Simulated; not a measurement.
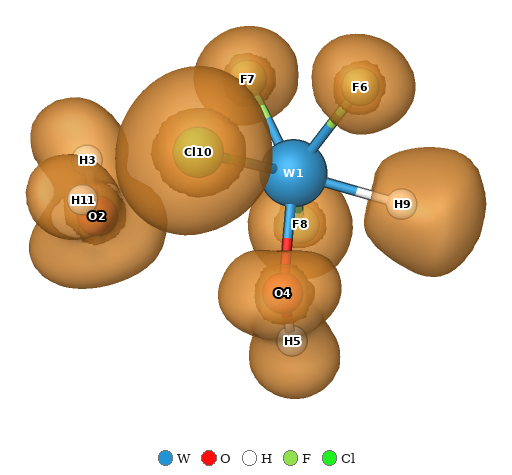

The picture shows: ClF$_{3}$H$_{2}$OW···H$_{2}$O. Isosurface of the electron localisation function at 0.75 (orange), seen at a tilt. Core shells and regions of very low density are left out.

Core potentials replace the inner electrons of W; not at a stationary point (largest force 0.7 eV/Å).

The calculation used RKS PBE-D4/def2-SVP.

```json
{"atom": "W", "x (Å)": "0.1978", "y (Å)": "0.3763", "z (Å)": "-0.2659"}
{"atom": "O", "x (Å)": "0.3151", "y (Å)": "-0.3920", "z (Å)": "2.7617"}
{"atom": "H", "x (Å)": "-0.6353", "y (Å)": "-0.2515", "z (Å)": "2.9379"}
{"atom": "O", "x (Å)": "1.9568", "y (Å)": "-0.2880", "z (Å)": "-0.1007"}
{"atom": "H", "x (Å)": "2.1302", "y (Å)": "-1.2494", "z (Å)": "-0.1615"}
{"atom": "F", "x (Å)": "-0.3245", "y (Å)": "1.7925", "z (Å)": "-1.3841"}
{"atom": "F", "x (Å)": "-1.5346", "y (Å)": "0.4746", "z (Å)": "0.4719"}
{"atom": "F", "x (Å)": "-0.2341", "y (Å)": "-1.4616", "z (Å)": "-0.1945"}
{"atom": "H", "x (Å)": "0.4545", "y (Å)": "-0.1279", "z (Å)": "-1.8642"}
{"atom": "Cl", "x (Å)": "1.1247", "y (Å)": "2.1782", "z (Å)": "0.9859"}
{"atom": "H", "x (Å)": "0.6940", "y (Å)": "0.5147", "z (Å)": "2.8954"}
```

Identify the bonds, lone pairs and shells in this picture.

Answer. At this value the surface marks out one region around a hydrogen nucleus, one region wrapped around Cl (its valence shell), three regions wrapped around F (the valence shell of each) and two joined regions spread over several atoms (H, O), in which their bonds and any lone pairs are merged.

Values along some short contacts:
W1···O2 (3.13 Å): the ELF dips to about 0.05 between them. W–F (1.88 Å): the ELF peaks at about 0.80 in the valence shell of F, 0.5 Å from its nucleus, and drops to about 0.25 between the two atoms.

The PBE-D4/def2-SVP relaxation behind this (11 atoms in its input) took 36 s of wall time on 4 threads of Arm Neoverse V2, with a peak memory of 0.23 GiB. Launch command: `dft run input.yaml --threads 4 --pin off --max-ram 5120MiB --backend cpu --events-out ev --progress --plain --runs-dir out`. The host was shared, and the program was a development build.
